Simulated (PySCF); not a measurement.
# AlH₂Cl: geometry relaxation

AlH₂Cl, SMILES [AlH2][Cl], computed with PBE0-D3(BJ)/def2-SVP geometry optimisation, gas phase (PySCF 2.14.0).

It belongs to a series of runs on one base structure; here: H on Al replaced by Cl.

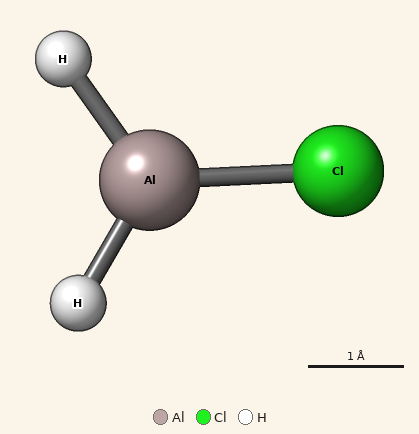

**Figure 1.** The input geometry (ball-and-stick view, seen on its broad side). Sticks mark near contacts. Bond lengths as drawn: Al–Cl 1.99 Å and Al–H 1.51 to 1.58 Å.

The input
```
{"job": {"xc": "PBE0", "basis": "def2-SVP", "d3": "d3bj", "grid": 1, "shake": 0.01, "kind": "geom"}, "charge": 0, "multiplicity": 1}
Al    -0.073410    -0.018380    -0.001220
Cl     1.910320    -0.124640    -0.012230
H     -0.843580     1.358250    -0.006950
H     -0.955330    -1.240610    -0.012610
```

The first line tells a small driver script what to run in PySCF; the rest is the geometry in Å.

Run as:
```bash
OMP_NUM_THREADS=1 python <driver script> task.json out
```

Log
```
step   0  E = -703.38090629  max force = 0.048636
step   1  E = -703.38867850  max force = 0.005443
step   2  E = -703.38892764  max force = 0.001703
step   3  E = -703.38895127  max force = 0.000795
step   4  E = -703.38895341  max force = 0.000710
step   5  E = -703.38895906  max force = 0.000101
optimisation converged
```

Trajectory as extended XYZ (Å, eV, eV/Å), 6 frames, from step=0 to step=5
```
4
Properties=species:S:1:pos:R:3:forces:R:3 step=0 energy=-19139.96936
Al   -0.0734   -0.0184   -0.0012   -2.2081   1.0700  -0.0215
Cl    1.9103   -0.1246   -0.0122    2.5009  -0.1369  -0.0025
H    -0.8436    1.3582   -0.0069    0.1897   0.2472   0.0165
H    -0.9553   -1.2406   -0.0126   -0.4825  -1.1804   0.0075
4
Properties=species:S:1:pos:R:3:forces:R:3 step=1 energy=-19140.18085
Al   -0.6057    0.0005    0.0804   -0.0938  -0.2232   0.0036
Cl    1.5070   -0.1200    0.0627   -0.1793  -0.0305  -0.0012
H    -1.2428    1.4481    0.1060    0.0227  -0.0262  -0.0023
H    -1.4665   -1.3568    0.0704    0.2504   0.2799  -0.0002
4
Properties=species:S:1:pos:R:3:forces:R:3 step=2 energy=-19140.18763
Al   -0.6085    0.0042    0.0834   -0.0013  -0.0557  -0.0126
Cl    1.4979   -0.1363    0.0613   -0.0876   0.0036   0.0027
H    -1.2536    1.4456    0.1052    0.0276   0.0150   0.0050
H    -1.4439   -1.3418    0.0695    0.0613   0.0371   0.0049
4
Properties=species:S:1:pos:R:3:forces:R:3 step=3 energy=-19140.18828
Al   -0.6136    0.0012    0.0763    0.0257   0.0409   0.0309
Cl    1.4896   -0.1346    0.0627   -0.0177  -0.0093  -0.0086
H    -1.2456    1.4482    0.1081   -0.0014   0.0029  -0.0112
H    -1.4384   -1.3431    0.0724   -0.0066  -0.0345  -0.0112
4
Properties=species:S:1:pos:R:3:forces:R:3 step=4 energy=-19140.18833
Al   -0.6144    0.0022    0.0872    0.0108   0.0365  -0.0325
Cl    1.4871   -0.1364    0.0590    0.0063  -0.0064   0.0068
H    -1.2450    1.4503    0.1046   -0.0031  -0.0028   0.0132
H    -1.4358   -1.3443    0.0687   -0.0139  -0.0273   0.0125
4
Properties=species:S:1:pos:R:3:forces:R:3 step=5 energy=-19140.18849
Al   -0.6135    0.0040    0.0825   -0.0022   0.0038  -0.0052
Cl    1.4883   -0.1387    0.0600   -0.0010   0.0009   0.0001
H    -1.2473    1.4506    0.1064    0.0043   0.0002   0.0026
H    -1.4355   -1.3442    0.0706   -0.0011  -0.0049   0.0025
```

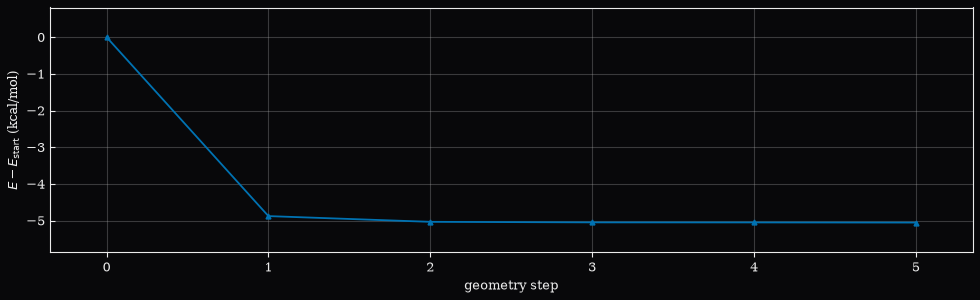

**Figure 2.** Progress of the relaxation, step by step (steps are counted from 0).

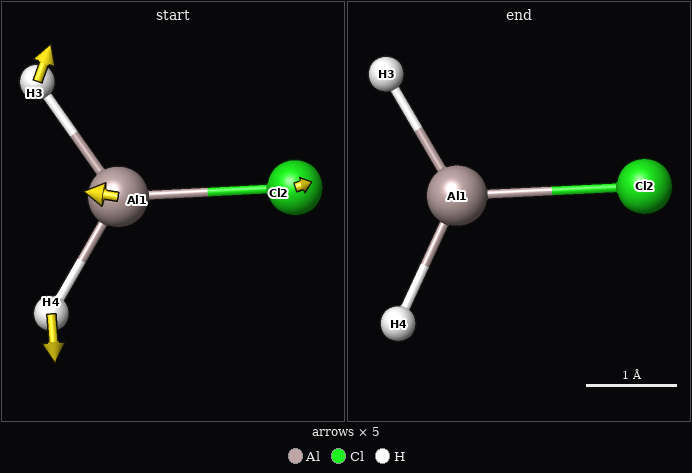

**Figure 3.** Before (left) and after (right) the relaxation, at one scale (ball-and-stick view, seen on its broad side). The yellow arrows give the displacements, magnified 5 times. The atom that moves furthest after the best rigid fit is H4 (0.11 Å). By element the largest moves are H 0.11 Å, Al 0.08 Å, Cl 0.04 Å. Distances before and after: Al1–Cl2 1.987 → 2.107 Å, Al1–H4 1.507 → 1.579 Å. Among the angles that change: H3–Al1–H4 115.0° → 125.0°, Cl2–Al1–H4 122.7° → 117.5°, Cl2–Al1–H3 122.3° → 117.6°. Over 5 geometry steps the energy falls by 5.05 kcal/mol. Largest force component: 2.5 eV/Å at the start, 0.0052 eV/Å at the end. (Atoms are counted from 1 in the order of the input.)

Results in brief

```tsv
quantity	value
outcome	converged
total energy	−703.388959 hartree
dipole moment	1.25 D
point group	C2v
hardware	1 CPU thread, shared host
wall time	3.2 s
peak memory	0.26 GiB
```

Hardware: one thread of Arm Neoverse V1. The machine was shared with other jobs.
